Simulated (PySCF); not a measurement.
# MoCl3: doublet, from a T-shaped start

Where does doublet MoCl3 go from a T-shaped start, is the end point a minimum, and what are its modes, charges and moments?

Program: PySCF 2.14.0. Level of theory: PBE0, basis Mo def2-SVP with ECP28, Cl def2-SVP, scalar-relativistic core potentials, no spin–orbit coupling, density fitting. These are calculated values, not measurements.

## (1) Where the work starts

4 atoms, charge 0, spin multiplicity 2.

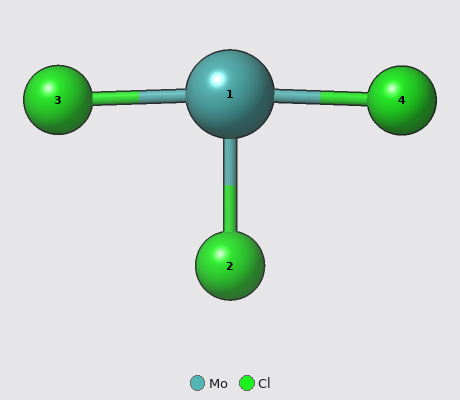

The starting geometry (molybdenum teal, chlorine green); atoms are numbered from 1 in the order of the file.

Z-matrix (Å, degrees; charge 0 multiplicity 2):
```
Mo
Cl 1 2.3700
Cl 1 2.3700 2 88.00
Cl 1 2.3700 2 88.00 3 180.00
```

## (2) T-shaped start, doublet: relaxation

One driver script runs all steps and calls PySCF; scf.py shows how it sets up the SCF of each step. The optimiser is the driver's own. Before each start the driver seeks the lowest SCF state from one or more starting densities and follows internal instabilities, so scf.py alone need not reach the same state.

The program finds C2v symmetry in the start, which this walk keeps.

File scf.py:

```python
from pyscf import gto, scf, dft
mol = gto.M(atom='''
Mo     0.000000     0.000000    -0.437154
Cl     0.000000     0.000000     1.932846
Cl     2.368600    -0.000000    -0.354454
Cl    -2.368600     0.000000    -0.354454''',
    basis={'Mo': 'def2-SVP', 'Cl': 'def2-SVP'},
    ecp={'Mo': 'def2-SVP'},
    charge=0, spin=1)
mf = dft.UKS(mol, xc='PBE0')
mf.grids.atom_grid = (50, 194)
aux = {'Mo': 'def2-universal-JKFIT', 'Cl': 'def2-universal-JKFIT'}
mf = mf.density_fit(auxbasis=aux)
mf.kernel()
```

Steps of the walk:

| step | energy (Eh) | change (kJ/mol) | largest symmetric gradient (Eh/bohr) |
| --- | --- | --- | --- |
| 0 | -1447.951231 | 0.00 | 0.04944 |
| 1 | -1447.964030 | -33.60 | 0.02288 |
| 2 | -1447.968745 | -45.98 | 0.01052 |
| 3 | -1447.970097 | -49.53 | 0.00694 |
| 4 | -1447.970550 | -50.72 | 0.00072 |
| 5 | -1447.970563 | -50.76 | 0.00016 |
| 6 | -1447.970564 | -50.76 | 0.00005 |

The walk needed 30 s of wall time on 4 threads, shared host.

Positions (Å) and forces (eV/Å) along the way:

```
step 0
Mo   0.000   0.000  -0.437   0.000   0.000   2.542
Cl   0.000   0.000   1.933   0.000   0.000  -1.335
Cl   2.369   0.000  -0.354  -1.323   0.000  -0.604
Cl  -2.369   0.000  -0.354   1.323   0.000  -0.604
step 1
Mo   0.000   0.000  -0.336   0.000   0.000   1.176
Cl   0.000   0.000   1.953   0.000   0.000  -0.379
Cl   2.306   0.000  -0.415  -0.509   0.000  -0.399
Cl  -2.306   0.000  -0.415   0.509   0.000  -0.399
step 3
Mo   0.000   0.000  -0.182   0.000   0.000  -0.169
Cl   0.000   0.000   2.060   0.000   0.000   0.357
Cl   2.246   0.000  -0.546  -0.002   0.000  -0.094
Cl  -2.246   0.000  -0.546   0.002   0.000  -0.094
step 6
Mo   0.000   0.000  -0.142   0.000   0.000   0.002
Cl   0.000   0.000   2.123   0.000   0.000  -0.003
Cl   2.228   0.000  -0.597  -0.001   0.000   0.000
Cl  -2.228   0.000  -0.597   0.001   0.000   0.000
```

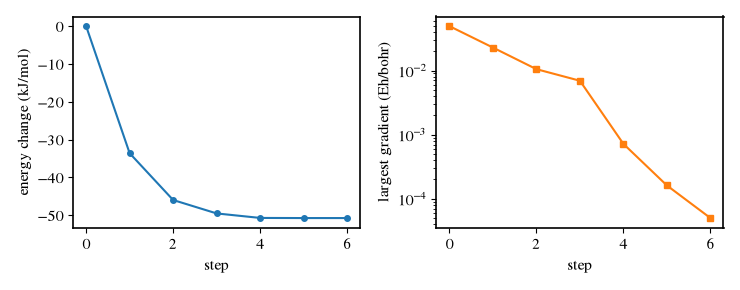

How energy and gradient fall.

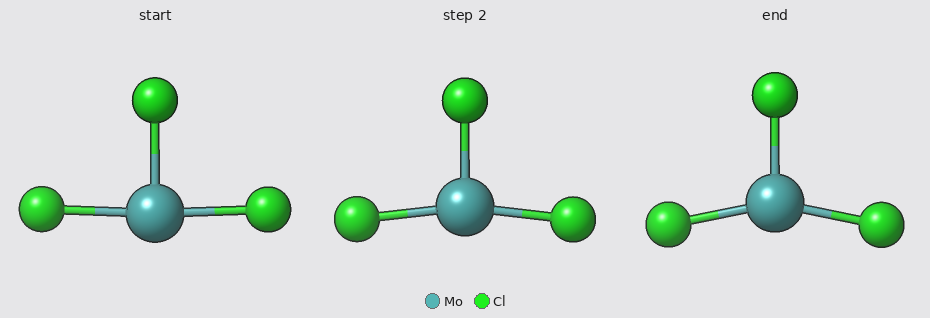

The geometry along the walk, at one scale.

It settles in C2v symmetry, 50.8 kJ/mol below the start, after 6 steps: Mo–Cl 2.264 Å, Mo–Cl 2.274 Å (×2); Cl–Mo–Cl 101.5° (×2), Cl–Mo–Cl 156.9°.

## (3) Vibrations and properties at this point

On the finer grid the gradient is checked again; gradients at displacements of ±0.01 bohr then give force constants and infrared intensities.

scf.py, as its differences from that of step 2:

```diff
@@ -3,4 +3,4 @@
-Mo     0.000000     0.000000    -0.437154
-Cl     0.000000     0.000000     1.932846
-Cl     2.368600    -0.000000    -0.354454
-Cl    -2.368600     0.000000    -0.354454''',
+Mo     0.000000    -0.000000    -0.233170
+Cl     0.000000     0.000000     2.031045
+Cl     2.228178    -0.000000    -0.688835
+Cl    -2.228178     0.000000    -0.688835''',
@@ -11 +11 @@
-mf.grids.atom_grid = (50, 194)
+mf.grids.atom_grid = (75, 302)
```

This SCF starts from the last density.

SCF at the final geometry:

```text
init E= -1447.9705527401
[... the frontier-level lines of each cycle are left out ...]
cycle= 1 E= -1447.97055273687  delta_E= 3.23e-09  |g|= 7.9e-05  |ddm|= 0.000115
cycle= 2 E= -1447.97055271507  delta_E= 2.18e-08  |g|= 0.000205  |ddm|= 0.000298
cycle= 3 E= -1447.97055274066  delta_E= -2.56e-08  |g|= 5.89e-07  |ddm|= 0.000215
cycle= 4 E= -1447.97055274066  delta_E= 4.32e-12  |g|= 8.97e-08  |ddm|= 5.98e-07
Extra cycle  E= -1447.97055274067  delta_E= -5.46e-12  |g|= 7.29e-08  |ddm|= 3.77e-07
converged SCF energy = -1447.97055274067  <S^2> = 1.7596496  2S+1 = 2.8352422
```

The whole step took 86 s.

Geometry: C2v; Mo–Cl 2.264 Å, Mo–Cl 2.274 Å (×2); Cl–Mo–Cl 101.6° (×2), Cl–Mo–Cl 156.9°.

Modes, for the most abundant isotopes:

| symmetry | ω (cm⁻¹) | IR (km/mol) |
| --- | --- | --- |
| b1 | 79 | 7.2 |
| b2 | 92 | 0.8 |
| a1 | 107 | 1.7 |
| a1 | 369 | 2.7 |
| a1 | 416 | 45.0 |
| b2 | 426 | 151 |

Every mode is real; the point is a minimum.

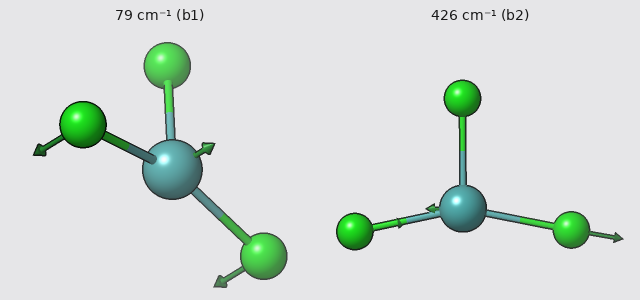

How the atoms move in 2 of the modes.

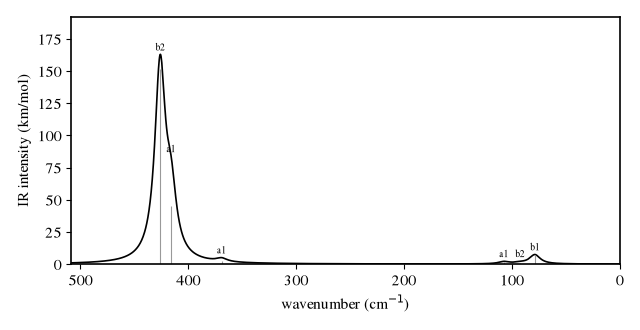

The harmonic infrared spectrum (widths in cm⁻¹). Lines are broadened to a width of 12 cm⁻¹ (Lorentzian).

Constants and moments:

```
Dipole moment                                                   : 1.96 D
Highest occupied level                                          : -6.20 eV
Lowest empty level                                              : -4.38 eV
Rotational constants                                            : 0.09224, 0.04855, 0.03181 cm⁻¹
Zero-point energy                                               : 8.9 kJ/mol
Principal polarisabilities                                      : 43.2, 66.6, 93.0 bohr³
Atomisation energy without zero-point energy                    : 978 kJ/mol
Principal traceless quadrupole moments about the centre of mass : -5.93, 0.20, 5.73 D Å
Entropy at 298.15 K and 1 bar (electronic part: spin only)      : 353.1 J/(mol K)
Heat capacity Cp at 298.15 K                                    : 76.1 J/(mol K)
Enthalpy at 298.15 K above 0 K                                  : 18.23 kJ/mol
Rotational symmetry number                                      : 2
Spin squared ⟨S²⟩                                               : 1.760
```

Charges (e) and bond orders:

| atom | Mulliken | Löwdin | polar tensor | spin (Mulliken) | Mayer order to Mo1 |
| --- | --- | --- | --- | --- | --- |
| Mo1 | 0.56 | -0.52 | 1.55 | 1.25 | – |
| Cl2 | -0.17 | 0.18 | -0.47 | -0.02 | 1.31 |
| Cl3,4 | -0.19 | 0.17 | -0.54 | -0.12 | 1.29 |

Mulliken populations on Mo1 (outside its core potential): s 2.45, p 6.50, d 4.46, f 0.03.

## (4) Results

```
                                          quantity                                                                     value
                                           minimum                                           broken-symmetry (Ms = 1/2), C2v
                                          geometry  Mo–Cl 2.264 Å, Mo–Cl 2.274 Å (×2); Cl–Mo–Cl 101.6° (×2), Cl–Mo–Cl 156.9°
                                wavenumbers (cm⁻¹)                  79 (b1), 92 (b2), 107 (a1), 369 (a1), 416 (a1), 426 (b2)
                                     dipole moment                                                                    1.96 D
highest occupied, lowest empty level (either spin)                                                           -6.20, -4.38 eV
                        polar-tensor charge of Mo1                                                                   +1.55 e
                                 zero-point energy                                                                8.9 kJ/mol
                               entropy at 298.15 K                                                           353.1 J/(mol K)
         atomisation energy (no zero-point energy)                                                                978 kJ/mol
                                              ⟨S²⟩                                                                     1.760
```

What this shows: The molecule stays C2v, as typed, and the end point is a minimum. The determinant is spin-contaminated (⟨S²⟩ = 1.76 against 0.75), so it is no pure spin state. In the infrared the band at 426 cm⁻¹ (b2, stretch) leads. Other starts or spin states, not run here, may lie lower. The determinant is spin-contaminated (⟨S²⟩ = 1.76, pure value 0.75). The soft modes, below some 90 cm⁻¹, carry numerical noise of tens of cm⁻¹, and the entropy with them. One determinant may miss the lowest occupation of an open d or f shell.

The search up to here took 2.4 min.
